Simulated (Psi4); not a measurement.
**Energy and gradient calculation, with input and output: C₂H₆AlN**

C₂H₆AlN, computed with HF/def2-TZVPP, RHF (Psi4 1.11).

The geometry comes from this level: PBE0-D4/def2-TZVP.

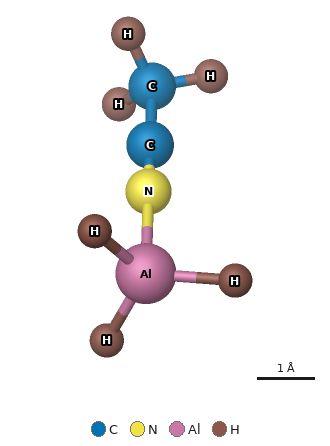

Fig. 1: The structure (ball-and-stick view, seen at an oblique angle). Sticks mark near contacts.

**The input (job.inp)**
```
memory 1.6 GB

molecule {
  C     -0.999500     1.544300    -1.216600
  C     -0.344500     0.533500    -0.424400
  N      0.175300    -0.267700     0.204000
  Al     1.099600    -1.682300     1.317900
  H     -1.498900     2.258500    -0.560000
  H     -1.738400     1.077100    -1.869700
  H     -0.261100     2.069000    -1.825000
  H      0.538100    -2.991100     0.588600
  H      0.491000    -1.317100     2.752000
  H      2.621300    -1.275300     1.036200
  units angstrom
  symmetry c1
}

set basis def2-TZVPP
set scf_type df
set soscf true

energy_value, wavefunction = gradient('scf', return_wfn=True)
print_variables()
```

Run as:
```bash
psi4 -n 1 job.inp job.out
```

**What the program printed**
```
Psi4 1.11 release

gradient() will perform analytic gradient computation.

   => Loading Basis Set <=

    Name: DEF2-TZVPP
    Role: ORBITAL
    Keyword: BASIS

         ---------------------------------------------------------
                                   SCF
                              RHF Reference
                        1 Threads,   1525 MiB Core
         ---------------------------------------------------------

  ==> Geometry <==

    Molecular point group: c1
    Full point group: C1

    Geometry (in Angstrom), charge = 0, multiplicity = 1:

       Center              X                  Y                   Z               Mass
    ------------   -----------------  -----------------  -----------------  -----------------
         C           -1.226847216157     1.887617310527    -1.481927854805    12.000000000000
         C           -0.571847216157     0.876817310527    -0.689727854805    12.000000000000
         N           -0.052047216157     0.075617310527    -0.061327854805    14.003074004430
         AL           0.872252783843    -1.338982689473     1.052572145195    26.981538530000
         H           -1.726247216157     2.601817310527    -0.825327854805     1.007825032230
         H           -1.965747216157     1.420417310527    -2.135027854805     1.007825032230
         H           -0.488447216157     2.412317310527    -2.090327854805     1.007825032230
         H            0.310752783843    -2.647782689473     0.323272145195     1.007825032230
         H            0.263652783843    -0.973782689473     2.486672145195     1.007825032230
         H            2.393952783843    -0.931982689473     0.770872145195     1.007825032230

  Running in c1 symmetry.

  Rotational constants: A =      1.57019  B =      0.06664  C =      0.06664 [cm^-1]
  Rotational constants: A =  47073.08934  B =   1997.95666  C =   1997.95173 [MHz]
  Nuclear repulsion =  131.584283528494694

  Charge       = 0
  Multiplicity = 1
  Electrons    = 38
  Nalpha       = 19
  Nbeta        = 19

  ==> Algorithm <==

  SCF Algorithm Type is DF.
  DIIS enabled.
  MOM disabled.
  Fractional occupation disabled.
  Guess Type is SAD.
  Energy threshold   = 1.00e-08
  Density threshold  = 1.00e-08
  Integral threshold = 1.00e-12

  ==> Primary Basis <==

  Basis Set: DEF2-TZVPP
    Blend: DEF2-TZVPP
    Number of shells: 83
    Number of basis functions: 219
    Number of Cartesian functions: 246
    Spherical Harmonics?: true
    Max angular momentum: 3

   => Loading Basis Set <=

    Name: (DEF2-TZVPP AUX)
    Role: JKFIT
    Keyword: DF_BASIS_SCF

  ==> Integral Setup <==

  DFHelper Memory: AOs need 0.159 GiB; user supplied 1.118 GiB.
  SCF_SUBTYPE=INCORE selected. In-core MEM_DF algorithm will be used.
  Using in-core AOs.

  ==> MemDFJK: Density-Fitted J/K Matrices <==

    J tasked:                   Yes
    K tasked:                   Yes
    wK tasked:                   No
    Memory [MiB]:              1144
    Algorithm:                 Core
    Schwarz Cutoff:           1E-12
    Mask sparsity (%):      10.6170
    Fitting Condition:        1E-10

   => Auxiliary Basis Set <=

  Basis Set: (DEF2-TZVPP AUX)
    Blend: DEF2-UNIVERSAL-JKFIT
    Number of shells: 149
    Number of basis functions: 463
    Number of Cartesian functions: 546
    Spherical Harmonics?: true
    Max angular momentum: 4

  Minimum eigenvalue in the overlap matrix is 9.8767951226E-05.
  Reciprocal condition number of the overlap matrix is 1.2818480379E-05.
    Using symmetric orthogonalization.

  ==> Pre-Iterations <==

  SCF Guess: Superposition of Atomic Densities via on-the-fly atomic UHF (no occupation information).

   -------------------------
    Irrep   Nso     Nmo
   -------------------------
     A        219     219
   -------------------------
    Total     219     219
   -------------------------

  ==> Iterations <==

                           Total Energy        Delta E     RMS |[F,P]|

   @DF-RHF iter SAD:  -374.38691629069609   -3.74387e+02   0.00000e+00
   @DF-RHF iter   1:  -375.53611571379139   -1.14920e+00   2.00341e-03 DIIS/ADIIS
   @DF-RHF iter   2:  -375.60783155833451   -7.17158e-02   1.42672e-03 DIIS/ADIIS
   @DF-RHF iter   3:  -375.64602857583822   -3.81970e-02   3.00458e-04 SOSCF, nmicro=5
   @DF-RHF iter   4:  -375.64947883070454   -3.45025e-03   3.63296e-06 SOSCF, nmicro=5
   @DF-RHF iter   5:  -375.64947933133840   -5.00634e-07   5.20442e-08 SOSCF, nmicro=5
   @DF-RHF iter   6:  -375.64947933138899   -5.05906e-11   7.10773e-10 SOSCF, nmicro=conv
  Energy and wave function converged.

  ==> Post-Iterations <==

    Orbital Energies [Eh]
    ---------------------

    Doubly Occupied:

       1A    -58.410642     2A    -15.640035     3A    -11.359025
       4A    -11.325162     5A     -4.825959     6A     -3.142046
       7A     -3.139835     8A     -3.139835     9A     -1.303734
      10A     -1.094853    11A     -0.768811    12A     -0.699935
      13A     -0.677479    14A     -0.677453    15A     -0.542318
      16A     -0.542314    17A     -0.483518    18A     -0.374926
      19A     -0.374901

    Virtual:

      20A      0.088565    21A      0.117511    22A      0.117522
      23A      0.135126    24A      0.169160    25A      0.169192
      26A      0.183054    27A      0.185442    28A      0.185466
      29A      0.229408    30A      0.271511    31A      0.282658
      32A      0.282692    33A      0.291947    34A      0.292007
      35A      0.323773    36A      0.338129    37A      0.338182
      38A      0.347810    39A      0.430867    40A      0.430894
      41A      0.454782    42A      0.454834    43A      0.475975
      44A      0.485011    45A      0.517241    46A      0.563433
      47A      0.570153    48A      0.570228    49A      0.634445
      50A      0.643223    51A      0.650052    52A      0.650351
      53A      0.689025    54A      0.689233    55A      0.753403
      56A      0.790377    57A      0.790743    58A      0.822118
      59A      0.822626    60A      0.829411    61A      0.908143
      62A      0.915536    63A      0.915716    64A      0.956964
      65A      0.958773    66A      0.959065    67A      0.992315
      68A      1.038506    69A      1.038672    70A      1.073077
      71A      1.073110    72A      1.084089    73A      1.099293
      74A      1.139622    75A      1.139906    76A      1.210529
      77A      1.210692    78A      1.211088    79A      1.276820
      80A      1.276881    81A      1.323026    82A      1.346059
      83A      1.356320    84A      1.356522    85A      1.411384
      86A      1.411568    87A      1.431587    88A      1.472460
      89A      1.553059    90A      1.553186    91A      1.573972
      92A      1.617277    93A      1.627712    94A      1.627894
      95A      1.645229    96A      1.666019    97A      1.666269
      98A      1.709040    99A      1.709133   100A      1.770362
     101A      1.789758   102A      1.789811   103A      1.820133
     104A      1.996821   105A      1.996919   106A      2.303193
     107A      2.303449   108A      2.389254   109A      2.389530
     110A      2.409661   111A      2.538251   112A      2.648286
     113A      2.689934   114A      2.691813   115A      2.691817
     116A      2.766241   117A      2.795660   118A      2.795707
     119A      2.835891   120A      2.911407   121A      2.988516
     122A      2.988676   123A      3.011794   124A      3.022315
     125A      3.055637   126A      3.055659   127A      3.063541
     128A      3.128342   129A      3.128560   130A      3.201025
     131A      3.201295   132A      3.263458   133A      3.263529
     134A      3.398934   135A      3.398949   136A      3.447899
     137A      3.447970   138A      3.465535   139A      3.525121
     140A      3.525323   141A      3.530096   142A      3.540406
     143A      3.608758   144A      3.608887   145A      3.652387
     146A      3.693676   147A      3.698144   148A      3.698274
     149A      3.717283   150A      3.717350   151A      3.730748
     152A      3.730842   153A      3.779662   154A      3.830379
     155A      3.856683   156A      3.856966   157A      3.910012
     158A      3.925740   159A      3.940704   160A      3.940898
     161A      3.953560   162A      4.046501   163A      4.046583
     164A      4.133393   165A      4.144123   166A      4.144354
     167A      4.204827   168A      4.204880   169A      4.254341
     170A      4.258904   171A      4.264326   172A      4.264368
     173A      4.291832   174A      4.302004   175A      4.324975
     176A      4.325029   177A      4.426826   178A      4.426893
     179A      4.482294   180A      4.507383   181A      4.543804
     182A      4.570227   183A      4.570300   184A      4.652045
     185A      4.652125   186A      4.732558   187A      4.825567
     188A      4.892047   189A      4.892155   190A      4.927171
     191A      4.927259   192A      4.992065   193A      4.992179
     194A      5.006800   195A      5.075451   196A      5.075806
     197A      5.108278   198A      5.418867   199A      5.488455
     200A      5.488836   201A      5.540719   202A      5.582326
     203A      5.582498   204A      5.621000   205A      5.621086
     206A      5.811141   207A      5.921368   208A      5.921461
     209A      6.168986   210A      6.169114   211A      6.412505
     212A      6.683620   213A      9.104928   214A     10.255082
     215A     10.255250   216A     10.304395   217A     24.576358
     218A     24.734158   219A     33.881498

    Final Occupation by Irrep:
              A
    DOCC [    19 ]
    NA   [    19 ]
    NB   [    19 ]

  @DF-RHF Final Energy:  -375.64947933138899

   => Energetics <=

    Nuclear Repulsion Energy =            131.5842835284946943
    One-Electron Energy =                -777.4219684102617975
    Two-Electron Energy =                 270.1882055503781430
    Total Energy =                       -375.6494793313889886

Computation Completed

Properties will be evaluated at   0.000000,   0.000000,   0.000000 [a0]

Properties computed using the SCF density matrix

 Multipole Moments:

 ------------------------------------------------------------------------------------
     Multipole            Electronic (a.u.)      Nuclear  (a.u.)        Total (a.u.)
 ------------------------------------------------------------------------------------

 L = 1.  Multiply by 2.5417464519 to convert [e a0] to [Debye]
 Dipole X            :          0.3435327           -1.9450842           -1.6015515
 Dipole Y            :         -0.5444592            3.0049627            2.4605035
 Dipole Z            :          0.4206987           -2.3539534           -1.9332547
 Magnitude           :                                                    3.5151840

 ------------------------------------------------------------------------------------

	total time  =          4 seconds =       0.07 minutes

         ------------------------------------------------------------
                                   SCF GRAD
         ------------------------------------------------------------

  ==> Geometry <==

    Molecular point group: c1
    Full point group: C1

    Geometry (in Angstrom), charge = 0, multiplicity = 1:

       Center              X                  Y                   Z               Mass
    ------------   -----------------  -----------------  -----------------  -----------------
         C           -1.226847216157     1.887617310527    -1.481927854805    12.000000000000
         C           -0.571847216157     0.876817310527    -0.689727854805    12.000000000000
         N           -0.052047216157     0.075617310527    -0.061327854805    14.003074004430
         AL           0.872252783843    -1.338982689473     1.052572145195    26.981538530000
         H           -1.726247216157     2.601817310527    -0.825327854805     1.007825032230
         H           -1.965747216157     1.420417310527    -2.135027854805     1.007825032230
         H           -0.488447216157     2.412317310527    -2.090327854805     1.007825032230
         H            0.310752783843    -2.647782689473     0.323272145195     1.007825032230
         H            0.263652783843    -0.973782689473     2.486672145195     1.007825032230
         H            2.393952783843    -0.931982689473     0.770872145195     1.007825032230

  Nuclear repulsion =  131.584283528494694

  ==> Basis Set <==

  Basis Set: DEF2-TZVPP
    Blend: DEF2-TZVPP
    Number of shells: 83
    Number of basis functions: 219
    Number of Cartesian functions: 246
    Spherical Harmonics?: true
    Max angular momentum: 3

  ==> DFJKGrad: Density-Fitted SCF Gradients <==

    Gradient:                    1
    J tasked:                  Yes
    K tasked:                  Yes
    wK tasked:                  No
    Integrals threads:           1
    Memory [MiB]:             1144
    Schwarz Cutoff:          1E-12
    Fitting Condition:       1E-10

   => Auxiliary Basis Set <=

  Basis Set: (DEF2-TZVPP AUX)
    Blend: DEF2-UNIVERSAL-JKFIT
    Number of shells: 149
    Number of basis functions: 463
    Number of Cartesian functions: 546
    Spherical Harmonics?: true
    Max angular momentum: 4

  -Total Gradient:
     Atom            X                  Y                   Z
    ------   -----------------  -----------------  -----------------
       1        0.009486254739    -0.014574350944     0.011505329443
       2       -0.033813203281     0.052111163736    -0.040884080320
       3        0.031577663295    -0.048673432776     0.038176915027
       4       -0.001778549730     0.002695064764    -0.002130906895
       5       -0.003593148784     0.005183217882     0.003882608881
       6       -0.005197267785    -0.002552313142    -0.004706011029
       7        0.004504207724     0.003946668768    -0.004395726917
       8       -0.001033114935    -0.000447069244    -0.001304988499
       9       -0.001087543398     0.001133605835     0.000742504032
      10        0.000934702155     0.001177445121    -0.000885643728

	total time  =          2 seconds =       0.03 minutes

  Variable Map:
  ----------------------------------------------------------------------------
  "CURRENT ENERGY"           =>    -375.649479331389
  "CURRENT REFERENCE ENERGY" =>    -375.649479331389
  "DD SOLVATION ENERGY"      =>       0.000000000000
  "HF KINETIC ENERGY"        =>     375.490364635016
  "HF POTENTIAL ENERGY"      =>    -751.139843966405
  "HF TOTAL ENERGY"          =>    -375.649479331389
  "HF VIRIAL RATIO"          =>       2.000423751743
  "NUCLEAR REPULSION ENERGY" =>     131.584283528495
  "ONE-ELECTRON ENERGY"      =>    -777.421968410262
  "PCM POLARIZATION ENERGY"  =>       0.000000000000
  "PE ENERGY"                =>       0.000000000000
  "SCF ITERATION ENERGY"     =>    -375.649479331389
  "SCF ITERATIONS"           =>       6.000000000000
  "SCF TOTAL ENERGY"         =>    -375.649479331389
  "TWO-ELECTRON ENERGY"      =>     270.188205550378

  Array Variable Map:
  ----------------------------------------------------------------------------
  "CURRENT DIPOLE"           =>      -1.601551481544 ... -1.933254661241 1 by 3
  "CURRENT GRADIENT"         =>       0.009486254739 ... -0.000885643728 10 by 3
  "HF TOTAL GRADIENT"        =>       0.009486254739 ... -0.000885643728 10 by 3
  "SCF DIPOLE"               =>      -1.601551481544 ... -1.933254661241 1 by 3
  "SCF TOTAL ENERGIES"       =>    -374.386916290696 ... -375.649479331389 1 by 7
  "SCF TOTAL GRADIENT"       =>       0.009486254739 ... -0.000885643728 10 by 3

    Psi4 run time: 0:00:05.72
```

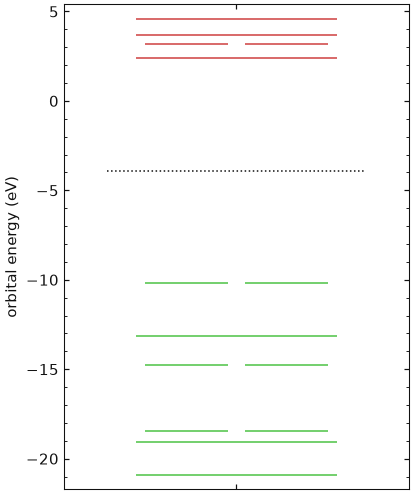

Fig. 2: Orbital energies near the frontier; the dotted line parts filled from empty levels, and levels within 0.02 eV of each other stand side by side. Highest filled −10.20 eV, lowest empty 2.41 eV, 12.61 eV apart.

**Results in brief**

```tsv
quantity	value
outcome	converged
total energy	−375.649479 hartree
basis functions	219
largest force	3.824 eV/Å
HOMO	−10.20 eV
LUMO	2.41 eV
dipole moment	8.93 D
hardware	1 thread of Intel Xeon @ 2.90GHz (Ice Lake), 64 GiB of memory available, shared host
wall time	6.9 s
peak memory	0.41 GiB
```
